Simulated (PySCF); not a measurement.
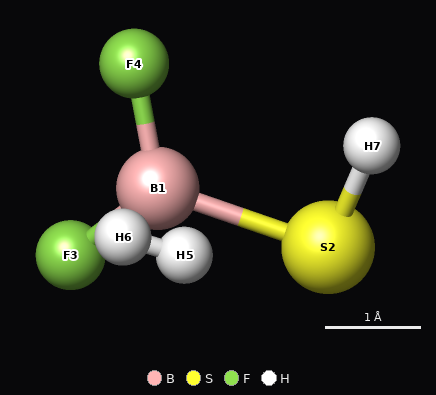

**Figure 1.** The structure as given in the input (ball-and-stick view, seen at a tilt; atoms are numbered from 1 in the order of the input).

## Geometry relaxation, with input and output: BH$_{3}$SF$_{2}$

- system: BH$_{3}$SF$_{2}$
- method: RKS PBE0-D4/def2-TZVP, density fitting (PySCF 2.14.0)

The geometry is a transition state displaced along its imaginary mode. The reaction was set up to form B1–H6 and S2–H5 and to break B1–S2 and H5–H6 (atoms counted from 1 in the order of the input); sticks are drawn by distance alone.

The input
```python
import json, numpy as np
from pyscf import gto, scf, dft, mp, cc
EV, BOHR = 27.211386245988, 0.529177210903
mol = gto.M(atom="""
B -0.517385 -0.101121 -0.197086
S 1.138567 0.411573 -0.971495
F -1.170511 -1.134034 -0.783855
F -1.278900 0.819989 0.427222
H 0.548008 -0.629204 0.640172
H 0.025874 -0.853466 1.041262
H 1.254347 1.486363 -0.156022
""", basis="def2-tzvp", charge=0, spin=0, max_memory=7225, verbose=0)
def mean_field(mol, dm=None):
    mf = dft.RKS(mol, xc="pbe0").density_fit()
    mf.conv_tol = 1e-9; mf.grids.level = 4
    mf.kernel(dm0=dm)
    if not mf.converged: mf = mf.newton().run(mf.mo_coeff, mf.mo_occ)
    assert mf.converged
    return mf
def d4(mol):
    from pyscf.dispersion.dftd4 import DFTD4Dispersion
    real = gto.M(atom=[(mol.atom_pure_symbol(i), mol.atom_coord(i)) for i in range(7)], unit='B', charge=mol.charge, spin=None, basis='def2-svp', verbose=0)
    r = DFTD4Dispersion(real, xc="pbe0", atm=True).get_dispersion(grad=True); return r["energy"], r["gradient"]
def energy_and_gradient(mol, dm=None):
    mf = mean_field(mol, dm); e, g = d4(mol)
    return mf, (mf.e_tot + e) * EV, (mf.nuc_grad_method().kernel()[:7] + g) * EV / BOHR
out = {}
# rational-function steps on a BFGS-updated Hessian; the first Hessian (eV/A^2) comes from GFN2-xTB
H = np.load("h0.npy"); x = mol.atom_coords(unit="A").ravel(); dm = old = None; trust = 0.2; steps = []
for it in range(90):
    mol.set_geom_(x.reshape(-1, 3), unit="A"); mf, e, g = energy_and_gradient(mol, dm); g = g.ravel(); dm = mf.make_rdm1()
    print(f"relax step {it + 1}: E = {e:.6f} eV, largest force component {abs(g).max():.4f} eV/A", flush=True); steps.append([e, x.reshape(-1, 3).tolist(), (-g).reshape(-1, 3).tolist()])
    if abs(g).max() < 0.008: out['converged'] = True; break
    if old is not None:
        s, z = x - old[0], g - old[1]
        if s @ z > 1e-8: H = H + np.outer(z, z) / (s @ z) - np.outer(H @ s, H @ s) / (s @ H @ s)
        trust = max(0.03, trust / 2) if e > old[2] + 1e-4 else min(0.35, trust * 1.3)
    w, V = np.linalg.eigh(H); w = np.maximum(abs(w), 0.08); f = V.T @ g; M = np.diag(np.append(w, 0.0)); M[-1, :-1] = M[:-1, -1] = f
    dx = V @ (-f / (w - np.linalg.eigvalsh(M)[0])); big = np.linalg.norm(dx.reshape(-1, 3), axis=1).max(); dx *= min(1, trust / big)
    old = (x, g, e); x = x + dx
out.update(energy=e, forces=steps[-1][2], positions=steps[-1][1], steps=steps)
out['s2'] = mf.spin_square()[0]; out['nelec'] = mol.nelec
print(f"Total energy {out['energy']:.6f} eV, <S^2> {out['s2']:.4f}")
json.dump(out, open("out.json", "w"), default=float)
```

Machine: 4 threads of Intel Xeon, 31 GiB of memory available, shared host.

Run as:
```bash
OMP_NUM_THREADS=4 python run.py
```

Output
```
relax step 1: E = -16989.565670 eV, largest force component 2.7735 eV/A
relax step 2: E = -16990.202301 eV, largest force component 1.7477 eV/A
relax step 3: E = -16990.596027 eV, largest force component 1.1889 eV/A
relax step 4: E = -16990.688231 eV, largest force component 1.6523 eV/A
relax step 5: E = -16990.710430 eV, largest force component 2.0182 eV/A
relax step 6: E = -16990.697735 eV, largest force component 1.2116 eV/A
relax step 7: E = -16990.793326 eV, largest force component 0.4588 eV/A
relax step 8: E = -16990.803483 eV, largest force component 0.3047 eV/A
relax step 9: E = -16990.808424 eV, largest force component 0.1149 eV/A
relax step 10: E = -16990.811410 eV, largest force component 0.1183 eV/A
relax step 11: E = -16990.813459 eV, largest force component 0.0534 eV/A
relax step 12: E = -16990.813983 eV, largest force component 0.0278 eV/A
relax step 13: E = -16990.814060 eV, largest force component 0.0293 eV/A
relax step 14: E = -16990.814101 eV, largest force component 0.0107 eV/A
relax step 15: E = -16990.814153 eV, largest force component 0.0062 eV/A
```

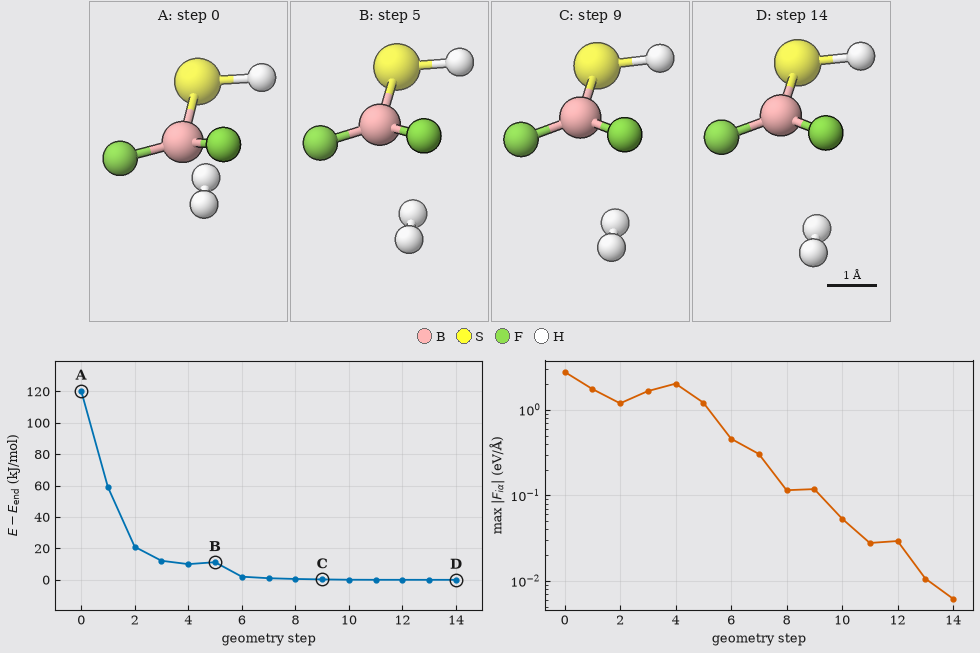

**Figure 2.** Frames of the relaxation (ball-and-stick view, seen at a tilt) above the curves, on which the letters mark them (the first geometry is step 0 here and step 1 in the log).

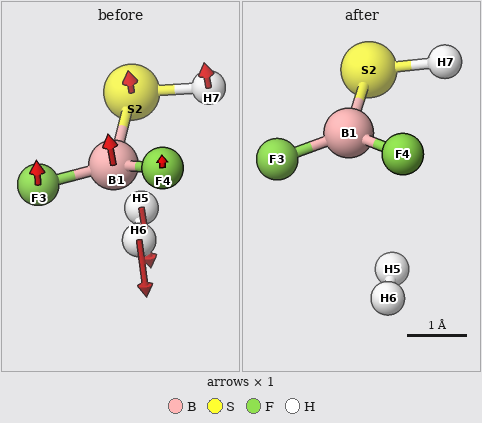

**Figure 3.** Before (left) and after (right) the relaxation, at one scale (ball-and-stick view, seen at a tilt). The red arrows give the displacements, at true length. The largest move after the best rigid fit is that of H5, 1.16 Å. Largest moves by element: H 1.16 Å, B 0.59 Å, F 0.46 Å, S 0.44 Å. Among the contacts that change: B1–S2 1.899 → 1.801 Å, H5–H6 0.696 → 0.747 Å, B1–F3 1.356 → 1.317 Å, B1–F4 1.348 → 1.319 Å. Among the angles that change: S2–B1–F4 119.8° → 122.5°, S2–B1–F3 116.7° → 119.2°, B1–S2–H7 92.5° → 94.5°. Over 14 geometry steps the energy falls by 120.5 kJ/mol. The largest force component goes from 2.8 to 0.0062 eV/Å. (Atoms are counted from 1 in the order of the input.)

```
Total energy -16990.814153 eV, <S^2> 0.0000
```

Trajectory as extended XYZ (Å, eV, eV/Å), 15 frames, from step=1 to step=15
```
7
Properties=species:S:1:pos:R:3:forces:R:3 step=1 energy=-16989.56567
B    -0.5174   -0.1011   -0.1971   -0.8226   0.4924  -1.4228
S     1.1386    0.4116   -0.9715   -0.2660   0.6978  -0.5537
F    -1.1705   -1.1340   -0.7839    0.5938   0.5976   0.4508
F    -1.2789    0.8200    0.4272    0.5678  -0.5025  -0.1065
H     0.5480   -0.6292    0.6402    2.6926   0.4817  -0.9204
H     0.0259   -0.8535    1.0413   -2.7735  -1.5640   2.7511
H     1.2543    1.4864   -0.1560    0.0080  -0.2033  -0.1983
7
Properties=species:S:1:pos:R:3:forces:R:3 step=2 energy=-16990.20230
B    -0.5049   -0.0093   -0.3458   -1.4897   0.2041  -0.1362
S     1.0646    0.4728   -1.0519    0.7312   0.5560  -0.6899
F    -1.1358   -1.0851   -0.8110    0.2273   0.1481  -0.1049
F    -1.2328    0.8141    0.4166    0.3343  -0.1215  -0.1641
H     0.5619   -0.7412    0.8053    1.7477   0.1785  -0.4183
H     0.0152   -0.9580    1.1924   -1.5258  -0.9321   1.6358
H     1.2319    1.5068   -0.2053   -0.0264  -0.0349  -0.1227
7
Properties=species:S:1:pos:R:3:forces:R:3 step=3 energy=-16990.59603
B    -0.5764    0.0752   -0.4860    1.1889   0.3150  -0.3692
S     1.1029    0.5118   -1.0848   -0.3765  -0.1049  -0.1972
F    -1.1175   -1.0302   -0.9129   -0.4469  -0.4575  -0.3603
F    -1.2353    0.8530    0.3276   -0.4546   0.4114   0.3188
H     0.6074   -0.8757    1.0183   -0.2688  -0.2806   0.4490
H    -0.0337   -1.0717    1.3746    0.3755  -0.0729   0.1088
H     1.2494    1.5340   -0.2373   -0.0185   0.1893   0.0503
7
Properties=species:S:1:pos:R:3:forces:R:3 step=4 energy=-16990.68823
B    -0.5708    0.1566   -0.5652   -1.3008  -0.1725   1.6523
S     1.0244    0.5907   -1.1741    0.6716   0.3402  -0.4996
F    -1.1447   -0.9701   -0.9537    0.0189   0.3174  -0.2440
F    -1.2050    0.8431    0.4155    0.5420  -0.3727  -1.1208
H     0.6730   -1.0500    1.1570    0.4550   0.0374  -0.1159
H     0.0677   -1.2530    1.5178   -0.3731  -0.1950   0.3270
H     1.1488    1.6773   -0.3974   -0.0153   0.0448   0.0009
7
Properties=species:S:1:pos:R:3:forces:R:3 step=5 energy=-16990.71043
B    -0.5306    0.1484   -0.5799   -0.0794  -2.0182  -1.0499
S     1.1109    0.5128   -1.1252    0.7160   0.9897   0.0402
F    -1.0907   -1.0089   -0.9675    0.2987   0.6344   0.1672
F    -1.2187    0.9284    0.1660   -1.0517   1.1786   1.0696
H     0.6203   -1.0858    1.3434    0.1455  -0.0047   0.0113
H    -0.0224   -1.2460    1.6795   -0.1252  -0.0674   0.1249
H     1.1206    1.7463   -0.5161    0.0941  -0.7135  -0.3633
7
Properties=species:S:1:pos:R:3:forces:R:3 step=6 energy=-16990.69774
B    -0.5574    0.1400   -0.5427    0.9693   1.2116  -0.9790
S     1.1143    0.6290   -1.1400   -0.4082  -0.7808  -0.0320
F    -1.1686   -0.8512   -1.1204   -0.2502  -0.7679  -0.0148
F    -1.2258    0.9489    0.2378   -0.2939   0.0093   0.6397
H     0.6314   -1.1756    1.2836   -0.6572  -0.2090   0.3434
H    -0.0440   -1.3612    1.6045    0.6524   0.1506  -0.2689
H     1.2342    1.6638   -0.3224   -0.0123   0.3860   0.3120
7
Properties=species:S:1:pos:R:3:forces:R:3 step=7 energy=-16990.79333
B    -0.5673    0.1934   -0.6220    0.4588   0.3886   0.0133
S     1.1339    0.5792   -1.1336   -0.2715  -0.1782  -0.0254
F    -1.1531   -0.8660   -1.1182   -0.1830  -0.2821  -0.1464
F    -1.2415    0.9572    0.2151    0.0042  -0.0122   0.0074
H     0.6119   -1.1747    1.3422   -0.1449  -0.0659   0.1036
H    -0.0526   -1.3411    1.6519    0.1465   0.0107  -0.0267
H     1.2498    1.6445   -0.3346   -0.0100   0.1398   0.0736
7
Properties=species:S:1:pos:R:3:forces:R:3 step=8 energy=-16990.80348
B    -0.5535    0.2128   -0.6317   -0.3047  -0.0506   0.0805
S     1.1170    0.6050   -1.1435    0.2264   0.0585  -0.1056
F    -1.1520   -0.8496   -1.1393    0.0523   0.1167   0.0541
F    -1.2229    0.9583    0.2306    0.0276  -0.0813  -0.0814
H     0.6156   -1.2271    1.3690    0.0845  -0.0035  -0.0084
H    -0.0391   -1.3997    1.6783   -0.0804  -0.0376   0.0628
H     1.2138    1.6986   -0.3707   -0.0053  -0.0022  -0.0023
7
Properties=species:S:1:pos:R:3:forces:R:3 step=9 energy=-16990.80842
B    -0.5463    0.2359   -0.6641   -0.0138  -0.1149  -0.0268
S     1.1581    0.6042   -1.1149   -0.0008   0.0705  -0.0208
F    -1.1445   -0.8137   -1.1961    0.0616   0.0910   0.0269
F    -1.2271    0.9781    0.1855   -0.0472   0.0406   0.0102
H     0.5911   -1.2735    1.4205   -0.0470  -0.0271   0.0379
H    -0.0796   -1.4383    1.7085    0.0445  -0.0017  -0.0007
H     1.2301    1.7088   -0.3512    0.0037  -0.0580  -0.0266
7
Properties=species:S:1:pos:R:3:forces:R:3 step=10 energy=-16990.81141
B    -0.5476    0.2540   -0.6851    0.0832  -0.0614  -0.0351
S     1.1597    0.6186   -1.1306   -0.0131   0.0265  -0.0179
F    -1.1370   -0.7934   -1.2216   -0.0250  -0.0720  -0.0587
F    -1.2401    0.9894    0.1578   -0.0448   0.1183   0.0833
H     0.5965   -1.3050    1.4712   -0.0099  -0.0114   0.0126
H    -0.0769   -1.4650    1.7524    0.0061  -0.0054   0.0090
H     1.2415    1.7108   -0.3548    0.0044   0.0061   0.0071
7
Properties=species:S:1:pos:R:3:forces:R:3 step=11 energy=-16990.81346
B    -0.5419    0.2759   -0.7117    0.0534   0.0302  -0.0097
S     1.1695    0.6629   -1.1311   -0.0520   0.0151   0.0144
F    -1.1184   -0.7616   -1.2842   -0.0067   0.0126   0.0263
F    -1.2462    0.9960    0.1405    0.0189  -0.0298  -0.0318
H     0.5974   -1.3630    1.5239   -0.0271  -0.0103   0.0112
H    -0.0813   -1.5282    1.7902    0.0230   0.0041  -0.0047
H     1.2382    1.7417   -0.3339   -0.0084  -0.0213  -0.0040
7
Properties=species:S:1:pos:R:3:forces:R:3 step=12 energy=-16990.81398
B    -0.5405    0.2852   -0.7165   -0.0163   0.0185   0.0076
S     1.1630    0.6761   -1.1469    0.0278   0.0052  -0.0117
F    -1.1221   -0.7530   -1.2813   -0.0040  -0.0152  -0.0007
F    -1.2401    1.0049    0.1392    0.0025  -0.0046   0.0026
H     0.6087   -1.3801    1.5466    0.0163   0.0015  -0.0074
H    -0.0684   -1.5437    1.8142   -0.0198  -0.0041   0.0096
H     1.2363    1.7466   -0.3401   -0.0051  -0.0006   0.0015
7
Properties=species:S:1:pos:R:3:forces:R:3 step=13 energy=-16990.81406
B    -0.5369    0.2883   -0.7184   -0.0293  -0.0091   0.0066
S     1.1658    0.6864   -1.1475    0.0069   0.0020  -0.0052
F    -1.1138   -0.7535   -1.2829    0.0100   0.0093   0.0059
F    -1.2410    1.0039    0.1375    0.0159  -0.0065  -0.0086
H     0.6145   -1.3855    1.5601    0.0049  -0.0008  -0.0035
H    -0.0634   -1.5501    1.8261   -0.0081  -0.0006   0.0040
H     1.2321    1.7550   -0.3379    0.0011   0.0065   0.0023
7
Properties=species:S:1:pos:R:3:forces:R:3 step=14 energy=-16990.81410
B    -0.5339    0.2903   -0.7161   -0.0101   0.0027   0.0107
S     1.1676    0.6929   -1.1475   -0.0005   0.0018  -0.0028
F    -1.1093   -0.7527   -1.2791    0.0026   0.0007   0.0017
F    -1.2370    1.0048    0.1414    0.0090  -0.0081  -0.0083
H     0.6193   -1.3887    1.5673    0.0045  -0.0006  -0.0035
H    -0.0583   -1.5535    1.8337   -0.0074   0.0000   0.0032
H     1.2306    1.7622   -0.3385    0.0034   0.0045   0.0006
7
Properties=species:S:1:pos:R:3:forces:R:3 step=15 energy=-16990.81415
B    -0.5305    0.2905   -0.7095    0.0062   0.0062   0.0031
S     1.1675    0.7003   -1.1492   -0.0053   0.0001  -0.0006
F    -1.1035   -0.7559   -1.2684   -0.0003  -0.0020   0.0018
F    -1.2325    1.0037    0.1496    0.0009  -0.0054  -0.0019
H     0.6264   -1.3880    1.5714   -0.0019  -0.0023  -0.0006
H    -0.0505   -1.5531    1.8402   -0.0006   0.0020  -0.0001
H     1.2291    1.7717   -0.3428    0.0026   0.0024  -0.0002
```

Results in brief

| quantity | value |
| --- | --- |
| outcome | converged |
| total energy | −16990.8142 eV |
| largest force (length of the vector) at the end | 0.009 eV/Å |
| wall time | 65 s (CPU time 3.6 min) |
| peak memory | 1.4 GiB |
